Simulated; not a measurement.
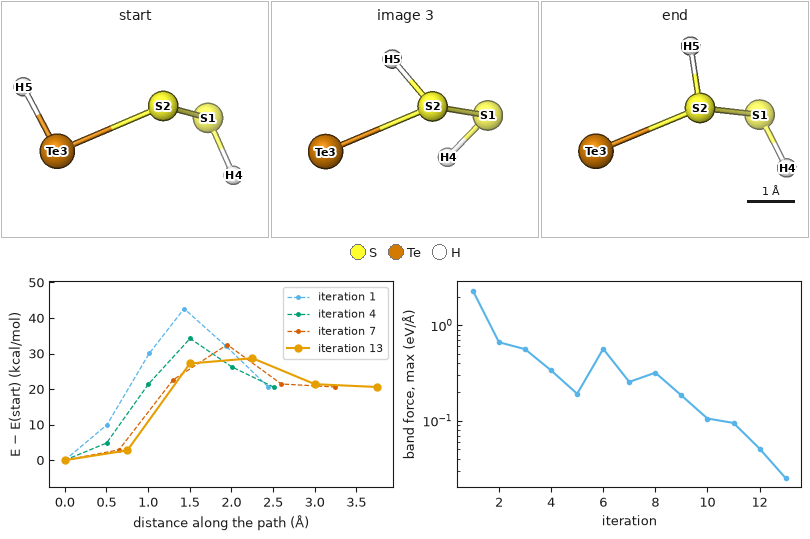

A search for the minimum-energy path of H2TeS2 by the nudged elastic band. Images are numbered from 0 (start) to 5 (end). The plot follows the band through its iterations. The picture is a ball-and-stick view, seen at a tilt.

All numbers below come from UKS B3LYP/def2-SVP. Set-up: 4 movable images; no climbing image; force threshold 0.03 eV/Å; iteration limit 60; starting path through a guess of the saddle point.

**Judge this run.**

The run is converged, with reservations. The band converged in 13 iterations. The largest component of the band force went from 2.3 to 0.025 eV/Å. No image climbed, so unless symmetry puts the highest image on the saddle point, the true maximum along this path can be higher. The first iteration put the highest image at 42.6 kcal/mol. The energy climbs by 28.7 kcal/mol to image 3 and then falls by 8.1 kcal/mol, so the end point sits at +20.6 kcal/mol.

Cost: 2.2 min on 2 threads of Arm Neoverse V2 (shared host), peak memory 0.23 GiB.
